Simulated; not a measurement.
## Sc2CS2 MXene monolayer in a perpendicular field

Aim: how the Sc2CS2 MXene monolayer screens a field along its normal, and what the field does to its bands. A positive field points along +c.

Main program and level: unnamed code; plane-wave DFT, PBE-D3(BJ), built-in PAW.

## Step 1: The structure

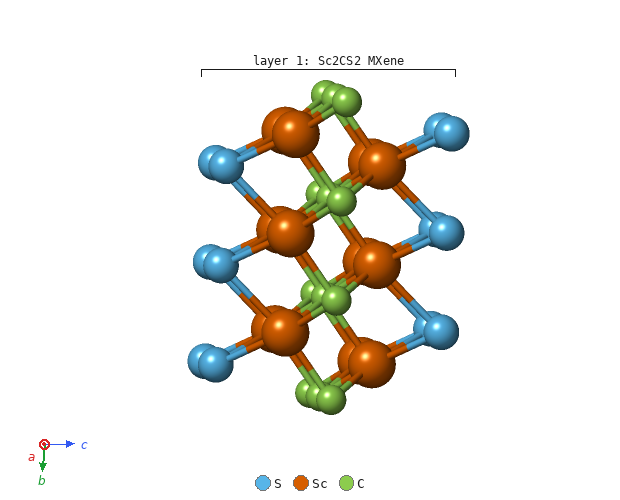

The starting structure, seen from the side, with the c axis across the page (sulfur blue, scandium orange, carbon green). 2×3×1 cells are drawn. Some periodic images of atoms are drawn too.

The cell holds 5 atoms: 2 S, 2 Sc and 1 C. Its edges and angles: a = 3.226 Å, b = 3.226 Å, c = 43.216 Å, α = 90.0°, β = 90.0°, γ = 120.0°. Vacuum lies along c.

## Step 2: Relaxation

The starting cell is a guess, so the in-plane lattice and the atoms are relaxed first, with the slab cut off from its images along the normal.

input.yaml

```yaml
crystal:
  lattice:
    - [3.22608, 0.0, 0.0]
    - [-1.61304, 2.7938672346, 0.0]
    - [0.0, 0.0, 43.2163980777]
  atoms:
    - { symbol: S, position: [0.3333333333, 0.6666666667, 0.4292352168] }
    - { symbol: Sc, position: [0.6666666667, 0.3333333333, 0.470545319] }
    - { symbol: C, position: [0.0, 0.0, 0.5] }
    - { symbol: Sc, position: [0.3333333333, 0.6666666667, 0.529454681] }
    - { symbol: S, position: [0.6666666667, 0.3333333333, 0.5707647832] }
  periodic: [true, true, false]
kpoints:
  mp_grid: { grid: [12, 12, 1] }
hamiltonian:
  xc: pbe
  dispersion: d3bj
scf:
  occupations: { method: fermi_dirac, width: 0.05 }
  convergence: { dr2_threshold: 1.0e-09 }
relax:
  f_tol: 0.004
  max_steps: 90
  cell: {}
output:
  write_potential: true
  write_density: true
  volumetric_format: npy
```

Started as:

```bash
$ dft run input.yaml --threads 2 --pin off --max-ram 3072MiB --backend cpu --events-out ev --progress --plain --runs-dir out
```

Numbers of over 12 decimals in the logs are rounded to 6 here.

What it wrote:

```text
Warning: relax.cell: scf.convergence.dr2_threshold = 1e-9 eV is looser than the 1.92501461973e-10 eV advised for a relaxation that steers and ends on the stress (1e-10 eV for each atom of the cell: 5, times the square of relax.cell.stress_2d_tol = 0.05 N/m over 16.1 Å (the atoms' height at the walk's start and 5 Å past either face), 3.102e-2 GPa, over a crystal's default 0.05). What an SCF threshold leaves in a stress goes as its square root, and in the free energy as the threshold itself, and one threshold admits the most on a small cell: [figures from the program's tests cut] Set scf.convergence.dr2_threshold to 1.92501461973e-10 eV or tighter. [rest of the remark cut]
Engine: dft, x86_64-unknown-linux-gnu
Pseudopotentials: kind: paw
Pseudopotential: S, paw, valence charge 6, recommended cutoff 420 eV (normal), S.paw
Pseudopotential: Sc, paw, valence charge 11, recommended cutoff 420 eV (normal), Sc.paw
Pseudopotential: C, paw, valence charge 4, recommended cutoff 420 eV (normal), C.paw
Functional definition: PBE
  parameter kappa = 0.804
  parameter beta = 0.066725
  exchange = pbe_x(kappa = kappa, mu = beta*pi^2/3)
  correlation = pbe_c(beta = beta)
Crystal: 5 atoms, lattice volume = 389.520 Å³
Basis set: ecut = 420 eV, 7741 PW (Γ), exchange–correlation on 48×48×600 points (8 copies of the dense FFT grid, shifted against one another)
Bands: 24, of which v1, the nominal top of the filled ones, is band 19 counted from 1 (18 counted from 0)
Symmetry: 12 space group operations
Space group: P-3m1 (ITA 164), of the structure as read, at distance tolerance 7.3e-5 Å
k-points: 19 of 144
Non-local potential: S, projectors of the file, l = 0: 2, l = 1: 2, l = 2: 2
Non-local potential: Sc, projectors of the file, l = 0: 3, l = 1: 2, l = 2: 3, l = 3: 1
Non-local potential: C, projectors of the file, l = 0: 2, l = 1: 2, l = 2: 1
PAW form: soft (Blöchl's): semilocal exchange-correlation on the pseudo side does not see the compensation charge
PAW one-centre angular grid: S, 110 points (default); XC on 64 Gauss nodes
PAW one-centre angular grid: Sc, 590 points (default); XC on 64 Gauss nodes
PAW one-centre angular grid: C, 110 points (default); XC on 64 Gauss nodes
Initial density: superposition of atomic densities (neutral atoms: chi_scale 0, normalization atom), corrected by the library's trained network
Initial wavefunctions: pseudopotential atomic-orbital guess
Functional: x = pbe(κ = 0.804, μ = 0.219515), c = pbe(β = 0.066725)
SCF iter   1: F=—  HF=-6331.613049 eV  |F-HF|=—  |Δ(HF+E_count)|=         —  Δρ=2.24e-3  dr2=1.62e-1  ethr=1.77e-3  ⟨swp⟩=10.3  Hψ=3181  notcnv=0
preconditioner: auto → LDOS  [metal: Δε(μ)=0.033 eV  Ē_g=7.135 eV  σ=0.050 eV  W_gap=0.16  n_scr=24 (ndim 8)  ℏωp=8.8 eV  f_vac=0.768  D(μ)=3.15/eV (n_scr^D=16)  β→1.0]
SCF iter   2: F=—  HF=-6331.603334 eV  |F-HF|=—  |Δ(HF+E_count)|=   9.71e-3  Δρ=7.73e-4  dr2=1.18e-2  ethr=4.26e-4  ⟨swp⟩=3.2  Hψ=811  notcnv=0  defer=2
SCF iter   3: F=—  HF=-6331.603316 eV  |F-HF|=—  |Δ(HF+E_count)|=   1.81e-5  Δρ=1.66e-4  dr2=3.79e-4  ethr=3.09e-5  ⟨swp⟩=3.2  Hψ=824  notcnv=0  defer=2
SCF iter   4: F=—  HF=-6331.603389 eV  |F-HF|=—  |Δ(HF+E_count)|=   7.30e-5  Δρ=4.50e-5  dr2=1.01e-5  ethr=9.97e-7  ⟨swp⟩=3.1  Hψ=974  notcnv=0  defer=2
SCF iter   5: F=—  HF=-6331.603377 eV  |F-HF|=—  |Δ(HF+E_count)|=   1.28e-5  Δρ=3.70e-5  dr2=8.01e-6  ethr=2.65e-8  ⟨swp⟩=3.3  Hψ=1044  notcnv=0  defer=2
SCF iter   6: F=—  HF=-6331.603376 eV  |F-HF|=—  |Δ(HF+E_count)|=   5.70e-7  Δρ=6.03e-6  dr2=1.16e-7  ethr=2.11e-8  ⟨swp⟩=2.3  Hψ=822  notcnv=0  defer=2
SCF iter   7: F=—  HF=-6331.603238 eV  |F-HF|=—  |Δ(HF+E_count)|=   1.38e-4  Δρ=2.21e-6  dr2=1.82e-8  ethr=3.05e-10  ⟨swp⟩=4.1  Hψ=1282  notcnv=0  defer=2
SCF iter   8: F=—  HF=-6331.603238 eV  |F-HF|=—  |Δ(HF+E_count)|=   2.33e-8  Δρ=4.45e-7  dr2=1.64e-9  ethr=4.79e-11  ⟨swp⟩=2.6  Hψ=863  notcnv=0  defer=2
SCF iter   9: F=-6331.603238 eV  HF=-6331.603238 eV  |F-HF|=3.04e-9  |Δ(HF+E_count)|=   8.63e-9  Δρ=1.50e-7  dr2=5.05e-11  ethr=2.63e-12  ⟨swp⟩=11.7  Hψ=3528  notcnv=0
SCF 1 converged in 9 iterations: F = -6331.603238 eV  dr2 = 5.05e-11
  greatest PAW one-centre occupation: 0.998 electrons in one spin orbital (limit 2), on the Sc atom at site 3 (counted from 0), in its partial waves of l = 0
relax step   1: F+E_penalty+E_count = -6331.60323774 eV  Δ(F+E_penalty+E_count) = +0.000e0 eV  max|allowed force component| = 6.524e-1 eV/Å  Δτ_max = 0.0000 Å  P = +4.396 N/m  Ω = 389.520 Å³  fix = [c, alpha, beta]  reactions: c +0.000 N/m  (9 SCF iters, accepted)
Crystal: 5 atoms, lattice volume = 396.287 Å³
Basis set: ecut = 420 eV, 7897 PW (Γ), exchange–correlation on 48×48×600 points (8 copies of the dense FFT grid, shifted against one another)
Initial density: handed on by an earlier stage of this run
Initial wavefunctions: those handed on with the density
SCF iter   1: F=—  HF=-6331.908524 eV  |F-HF|=—  |Δ(HF+E_count)|=         —  Δρ=1.51e-2  dr2=5.32e0  ethr=3.10e-3  ⟨swp⟩=16.8  Hψ=3092  notcnv=0
preconditioner: auto → LDOS  [metal: Δε(μ)=0.111 eV  Ē_g=7.124 eV  σ=0.050 eV  W_gap=0.48  n_scr=24 (ndim 8)  ℏωp=8.7 eV  f_vac=0.764  D(μ)=2.65/eV (n_scr^D=14)  β→1.0]
SCF iter   2: F=—  HF=-6331.720871 eV  |F-HF|=—  |Δ(HF+E_count)|=   1.88e-1  Δρ=6.15e-3  dr2=9.55e-1  ethr=3.10e-3  ⟨swp⟩=3.3  Hψ=895  notcnv=0  defer=1
SCF iter   3: F=—  HF=-6331.663053 eV  |F-HF|=—  |Δ(HF+E_count)|=   5.78e-2  Δρ=9.15e-4  dr2=1.17e-2  ethr=2.51e-3  ⟨swp⟩=2.1  Hψ=792  notcnv=0  defer=1
SCF iter   4: F=—  HF=-6331.660177 eV  |F-HF|=—  |Δ(HF+E_count)|=   2.88e-3  Δρ=1.69e-4  dr2=1.33e-4  ethr=3.08e-5  ⟨swp⟩=3.4  Hψ=1089  notcnv=0  defer=2
SCF iter   5: F=—  HF=-6331.660253 eV  |F-HF|=—  |Δ(HF+E_count)|=   7.53e-5  Δρ=8.13e-5  dr2=9.05e-5  ethr=3.49e-7  ⟨swp⟩=3.3  Hψ=1014  notcnv=0  defer=1
SCF iter   6: F=—  HF=-6331.660297 eV  |F-HF|=—  |Δ(HF+E_count)|=   4.48e-5  Δρ=3.96e-5  dr2=1.84e-5  ethr=2.38e-7  ⟨swp⟩=3.0  Hψ=861  notcnv=0  defer=1
SCF iter   7: F=—  HF=-6331.660293 eV  |F-HF|=—  |Δ(HF+E_count)|=   3.99e-6  Δρ=1.03e-5  dr2=1.12e-6  ethr=4.85e-8  ⟨swp⟩=2.6  Hψ=663  notcnv=0  defer=1
SCF iter   8: F=—  HF=-6331.660161 eV  |F-HF|=—  |Δ(HF+E_count)|=   1.32e-4  Δρ=1.97e-6  dr2=9.96e-8  ethr=2.94e-9  ⟨swp⟩=3.4  Hψ=934  notcnv=0  defer=1
SCF iter   9: F=-6331.660161 eV  HF=-6331.660161 eV  |F-HF|=7.30e-9  |Δ(HF+E_count)|=   1.94e-8  Δρ=3.82e-7  dr2=3.90e-10  ethr=2.63e-12  ⟨swp⟩=11.7  Hψ=4434  notcnv=0
SCF 2 converged in 9 iterations: F = -6331.660161 eV  dr2 = 3.90e-10
[...]
relax step   5: F+E_penalty+E_count = -6331.74333755 eV  Δ(F+E_penalty+E_count) = -4.220e-2 eV  max|allowed force component| = 7.999e-2 eV/Å  Δτ_max = 0.1109 Å  P = +0.790 N/m  Ω = 424.705 Å³  energy of the carried Pulay correction = -3.290e-3 eV  fix = [c, alpha, beta]  reactions: c +0.000 N/m  (9 SCF iters, accepted)
relax step   6: F+E_penalty+E_count = -6331.72824447 eV  Δ(F+E_penalty+E_count) = +1.509e-2 eV  max|allowed force component| = 6.847e-1 eV/Å  Δτ_max = 0.1951 Å  P = +1.101 N/m  Ω = 455.052 Å³  energy of the carried Pulay correction = -5.909e-3 eV  fix = [c, alpha, beta]  (10 SCF iters, rejected (line search))
relax step   7: F+E_penalty+E_count = -6331.76264338 eV  Δ(F+E_penalty+E_count) = -1.931e-2 eV  max|allowed force component| = 9.475e-2 eV/Å  Δτ_max = 0.0593 Å  P = +0.346 N/m  Ω = 436.345 Å³  energy of the carried Pulay correction = -4.317e-3 eV  fix = [c, alpha, beta]  reactions: c +0.000 N/m  (9 SCF iters, accepted)
relax step   8: F+E_penalty+E_count = -6331.77224765 eV  Δ(F+E_penalty+E_count) = -9.604e-3 eV  max|allowed force component| = 5.286e-2 eV/Å  Δτ_max = 0.0756 Å  P = +0.470 N/m  Ω = 446.384 Å³  energy of the carried Pulay correction = -5.180e-3 eV  fix = [c, alpha, beta]  reactions: c +0.000 N/m  (9 SCF iters, accepted)
relax step   9: F+E_penalty+E_count = -6331.77293792 eV  Δ(F+E_penalty+E_count) = -6.903e-4 eV  max|allowed force component| = 1.557e-2 eV/Å  Δτ_max = 0.0047 Å  P = +0.073 N/m  Ω = 447.898 Å³  energy of the carried Pulay correction = -5.308e-3 eV  fix = [c, alpha, beta]  reactions: c +0.000 N/m  (8 SCF iters, accepted)
relax step  10: F+E_penalty+E_count = -6331.77295282 eV  Δ(F+E_penalty+E_count) = -1.490e-5 eV  max|allowed force component| = 3.297e-3 eV/Å  Δτ_max = 0.0007 Å  P = +0.012 N/m  Ω = 448.040 Å³  energy of the carried Pulay correction = -5.320e-3 eV  fix = [c, alpha, beta]  reactions: c +0.000 N/m  (6 SCF iters, accepted)
relax step  11: F+E_penalty+E_count = -6331.78321757 eV  Δ(F+E_penalty+E_count) = -1.026e-2 eV  max|allowed force component| = 3.392e-3 eV/Å  Δτ_max = 0.0000 Å  P = +0.155 N/m  Ω = 448.040 Å³  fix = [c, alpha, beta]  reactions: c +0.000 N/m  stress off target by 1.55e-1 N/m on what of the cell is left free  SCF on the basis re-selected at this cell (its energy is not comparable with the rows above)  (6 SCF iters)
relax step  12: F+E_penalty+E_count = -6331.78326183 eV  Δ(F+E_penalty+E_count) = -4.426e-5 eV  max|allowed force component| = 8.956e-3 eV/Å  Δτ_max = 0.0055 Å  P = +0.006 N/m  Ω = 449.529 Å³  energy of the carried Pulay correction = -1.261e-4 eV  fix = [c, alpha, beta]  reactions: c +0.000 N/m  (7 SCF iters, accepted)
relax step  13: F+E_penalty+E_count = -6331.78326352 eV  Δ(F+E_penalty+E_count) = -1.692e-6 eV  max|allowed force component| = 1.174e-3 eV/Å  Δτ_max = 0.0011 Å  P = +0.001 N/m  Ω = 449.597 Å³  energy of the carried Pulay correction = -1.320e-4 eV  fix = [c, alpha, beta]  reactions: c +0.000 N/m  (6 SCF iters, accepted)
iter 1 solved again at ethr=7.30e-8 eV; its pass at ethr=3.10e-3 eV (dr2=2.77e-5 eV) is discarded
SCF iter   1: F=—  HF=-6331.783527 eV  |F-HF|=—  |Δ(HF+E_count)|=         —  Δρ=4.37e-6  dr2=2.85e-8  ethr=7.30e-8  ⟨swp⟩=5.9  Hψ=5025  notcnv=0
preconditioner: auto → LDOS  [metal: Δε(μ)=0.027 eV  Ē_g=7.013 eV  σ=0.050 eV  W_gap=0.13  n_scr=24 (ndim 8)  ℏωp=8.2 eV  f_vac=0.782  D(μ)=3.49/eV (n_scr^D=16)  β→1.0]
SCF iter   2: F=—  HF=-6331.783409 eV  |F-HF|=—  |Δ(HF+E_count)|=   1.18e-4  Δρ=7.33e-7  dr2=2.56e-9  ethr=7.50e-11  ⟨swp⟩=4.4  Hψ=1359  notcnv=0
SCF iter   3: F=-6331.783409 eV  HF=-6331.783409 eV  |F-HF|=2.32e-8  |Δ(HF+E_count)|=   6.55e-9  Δρ=3.12e-7  dr2=6.43e-10  ethr=2.63e-12  ⟨swp⟩=17.1  Hψ=4167  notcnv=0
SCF 14 converged in 3 iterations: F = -6331.783409 eV  dr2 = 6.43e-10
relax step  14: F+E_penalty+E_count = -6331.78340893 eV  Δ(F+E_penalty+E_count) = -1.454e-4 eV  max|allowed force component| = 1.183e-3 eV/Å  Δτ_max = 0.0000 Å  P = +0.001 N/m  Ω = 449.597 Å³  fix = [c, alpha, beta]  reactions: c +0.000 N/m  stress off target by 1.25e-3 N/m on what of the cell is left free  SCF on the basis re-selected at this cell (its energy is not comparable with the rows above)  (3 SCF iters)
basis re-selected at this cell: Δ(F+E_penalty+E_count) = -1.454e-4 eV, ΔP = +0.000 N/m vs the last step (what re-selecting the basis moved, of the pressure what is left beyond the Pulay correction that the steps carried, after the strain that the cell walked since its last selection, with what the two solves' SCF thresholds leave and, on support functions, any second-order correction that the steps lacked; it is no m [...]
WARN: The input density's exchange-correlation potential varies sharply where the density is thin. Do not read a vacuum level from v_tot or v_xc, or from such a field of the output density. On a cell that repeats whose density bears no net charge and no dipole along the vacuum's axis use v_es (v_loc + v_h of the components); under efield.dipole_correction with no amplitude use v_es + v_field, which holds any external [...]
SCF converged after 3 iterations
Free energy (F): -6331.783409 eV
Harris-Foulkes:  -6331.783409 eV  (|F-HF|=2.32e-8)
Internal energy: -6331.754272 eV  (E = F + TS)
E sigma→0 (E₀):  -6331.768840 eV
Entropy (-TS):   -0.029137 eV (-5.827 meV/atom)
Fermi energy:    -6.842042 eV
--- Per-component energies (eV) ---
  E_band       = -851.064417
  E_kinetic    = 824.113811
  E_local      = -109578.926342  (includes V_loc(G=0)·N_el)
  E_nonlocal   = 245.932609
  E_hartree    = 54199.027310
  E_xc         = -452.363005
  E_vxc        = -494.550548  (∫ρ·V_xc dr)
  E_paw        = -3208.756408  (= ΣΔE_a)
  E_vpaw       = -245.691575  (= ΣTr[D̂ρ^β])
  E_aug_tail   = 0.000026  (compensation charges beyond the density's cutoff)
  E_ewald      = 51640.564779
  E_disp       = -1.347052  (pairwise vdW)
  E_smearing   = -0.029137  (= −TS)
  E_closure    = -0.000000  (closes the sum)
  Σ components = -6331.783409   (vs F -6331.783409, Δ=0.00e0)
--- Forces (eV/Å), atoms counted from 1 ---
  atom   1  S      0.00000000     0.00000000     0.00010637
  atom   2  Sc     0.00000000     0.00000000    -0.00118251
  atom   3  C      0.00000000     0.00000000     0.00000000
  atom   4  Sc     0.00000000    -0.00000000     0.00118251
  atom   5  S      0.00000000    -0.00000000    -0.00010637
  max |Σ_I F_I| component: 1.88e-17 eV/Å
--- 2D stress c σ (N/m, compression-positive) ---
        0.001253       0.000000      -0.000000
       -0.000000       0.001253      -0.000000
       -0.000000      -0.000000       0.000000
  P = ½ c Tr σ = 0.0013 N/m
--- Band table (eV; the first three rows and the last of 19) ---
  k-point 0: bands = [... 15 lower, -7.0131, -7.0131, -6.1793, -5.4773, -5.4773, -3.7224, -3.7224, -3.3916, ... 1 higher]
  k-point 1: bands = [... 15 lower, -7.4196, -7.0392, -6.0341, -5.9853, -5.6953, -3.7595, -3.5149, -3.2548, ... 1 higher]
  k-point 2: bands = [... 15 lower, -7.6056, -7.1195, -6.9447, -6.0989, -6.0825, -4.0640, -3.1740, -2.9068, ... 1 higher]
  k-point 18: bands = [... 15 lower, -8.2647, -8.2647, -7.6070, -7.6070, -7.4070, -2.8234, -2.8234, -2.7843, ... 1 higher]
  the weakly bound empty levels are not read free of the cell's end (no_gap_told)
--- Relaxed structure (12 steps of the walk, 11 accepted, 2 SCFs on fresh bases) ---
  F+E_penalty+E_count = -6331.78340893 eV   max|allowed force component| = 1.183e-3 eV/Å   (the final SCF, on the basis selected at the relaxed cell)
  cell:  # Å, volume = 449.5971 Å³
    - [3.465949, 0.0, 0]
    - [-1.732974, 3.001600, 0]
    - [0, 0, 43.2163980777]
  atoms:
    - { symbol: S, position: [0.333333, 0.666667, 0.435227] }
    - { symbol: Sc, position: [0.666667, 0.333333, 0.469145] }
    - { symbol: C, position: [0, 0, 0.5] }
    - { symbol: Sc, position: [0.333333, 0.666667, 0.530855] }
    - { symbol: S, position: [0.666667, 0.333333, 0.564773] }
```

Wall time 37 s (2 threads of AMD EPYC 9R45, shared host); peak memory 0.8 GiB; 72 s of CPU time.

Relaxation path:

```csv
step,energy less that of the first step (eV),largest force component (eV/Å),volume (Å³)
1,0.0000,0.6524,389.52
2,-0.0569,0.2700,396.29
3,-0.0863,0.2254,405.82
4,-0.0979,0.2334,410.20
5,-0.1401,0.0800,424.71
6,-0.1250,0.6847,455.05
7,-0.1594,0.0947,436.34
8,-0.1690,0.0529,446.38
9,-0.1697,0.0156,447.90
10,-0.1697,0.0033,448.04
11*,-0.1800,0.0034,448.04
12,-0.1800,0.0090,449.53
13,-0.1800,0.0012,449.60
14*,-0.1802,0.0012,449.60
```

Relaxation steps marked * repeat the geometry before them on a plane-wave basis chosen anew for their cell, so energy and pressure can jump there. Relaxation step 6 was tried and not accepted.

The run keeps the 12 symmetry operations that it works with, so distortions that break them were not tested.

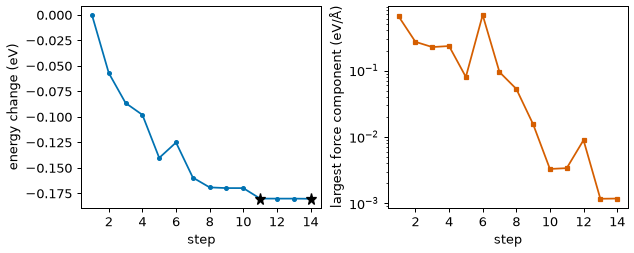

Energy and largest force along the relaxation. Stars mark steps on a basis chosen anew.

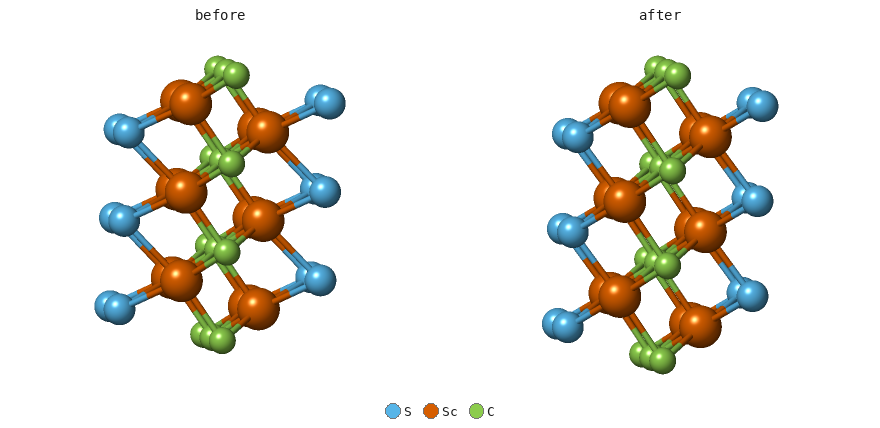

The structure before and after the relaxation, drawn at the same scale.

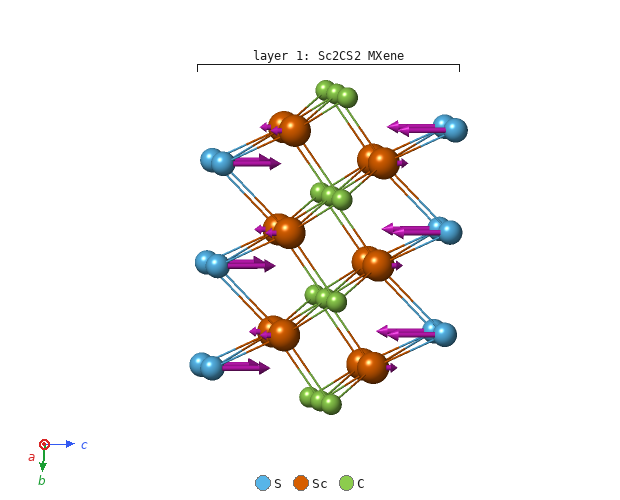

Displacements in the relaxation, exaggerated, measured against the changing cell; the longest in the cell stands for 0.26 Å. 2×3×1 cells are drawn. Some periodic images of atoms are drawn too.

```csv
cell as run,before,after,change
a (Å),3.226,3.466,+7.4 %
b (Å),3.226,3.466,+7.4 %
```

The atoms that moved most (Å, along periodic axes as changes of fractional coordinates times the final cell, across vacuum about the mean position):

```csv
atom,dx,dy,dz,length
S1,0.000,0.000,0.259,0.259
S5,0.000,0.000,-0.259,0.259
Sc4,0.000,0.000,0.061,0.061
Sc2,0.000,0.000,-0.061,0.061
```

The relaxed structure:

```cif
data_structure
_symmetry_space_group_name_H-M 'P 1'
_symmetry_Int_Tables_number 1
_cell_length_a 3.4659
_cell_length_b 3.4659
_cell_length_c 43.2164
_cell_angle_alpha 90.000
_cell_angle_beta 90.000
_cell_angle_gamma 120.000
_cell_volume 449.60
loop_
_atom_site_label
_atom_site_type_symbol
_atom_site_fract_x
_atom_site_fract_y
_atom_site_fract_z
_atom_site_occupancy
S1 S 0.33333 0.66667 0.43523 1
Sc2 Sc 0.66667 0.33333 0.46914 1
C3 C 0.00000 0.00000 0.50000 1
Sc4 Sc 0.33333 0.66667 0.53086 1
S5 S 0.66667 0.33333 0.56477 1
```

This step gave:

```
energy at zero smearing : -6331.7688 eV
```

The lattice constant a goes from 3.226 to 3.466 Å.

[end of part 1 of 2]

[Logs are printed without paths, hosts, clocks, repeated set-up lines and the standing remarks that a program may print on its own settings, such as how far it seeks lower states.]

[Hosts, paths, dates, database ids (printed as entryN), source tags and the programs' standing remarks are cut or masked in the printed files.]

[Maps of the electrostatic potential energy from the program leave out the sawtooth potential of an applied field or a dipole correction, so their vacuum need not be flat; planar profiles and work functions include it.]
